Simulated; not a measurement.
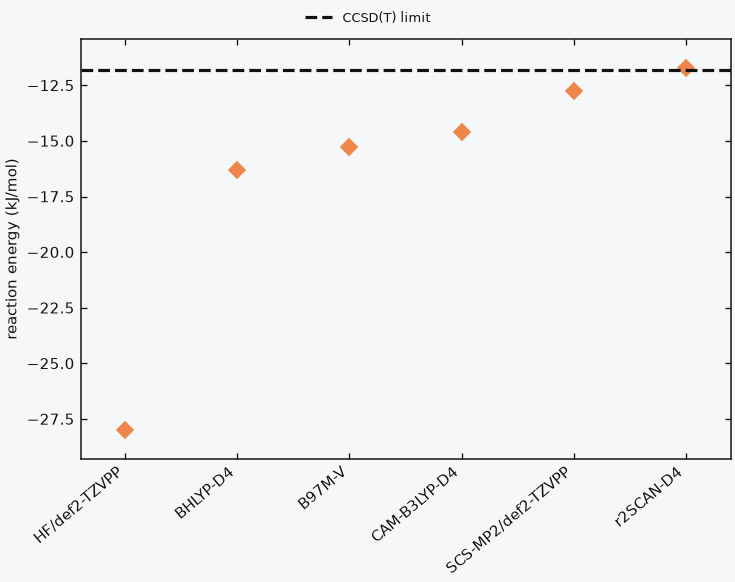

Electronic reaction energy of InSiH₄SOF ([F][In]([SH])[O][SiH3]) + HCl (Cl) → InSiH₃OClF ([F][In]([Cl])[O][SiH3]) + H₂S (S) (SMILES in brackets) at several levels (functionals in def2-TZVPP unless a basis is named), isolated molecules at PBE0-D4 triple-zeta geometries, minima by their frequencies, no zero-point or thermal terms. The line is frozen-core CCSD(T) at the basis limit (MP2 extrapolated from triple and quadruple zeta, plus CCSD(T) less MP2 in a smaller set). The distance of SCS-MP2/def2-TZVPP to the limit includes basis error. Core potentials past Kr.

### What range do the values span, the line included?

From −28.0 kJ/mol (HF/def2-TZVPP) to −11.7 kJ/mol (r2SCAN-D4).

### Which level comes closest to the line (CCSD(T) limit), and which misses most?

Closest r2SCAN-D4 (−11.7 kJ/mol), against −11.8 kJ/mol; farthest HF/def2-TZVPP (−28.0 kJ/mol).

Known limits of this run: outer-core shells are correlated without core-valence functions, which makes the correlated values less sure; spin-orbit coupling is left out, and with In it can shift these values; one conformer of each flexible molecule.
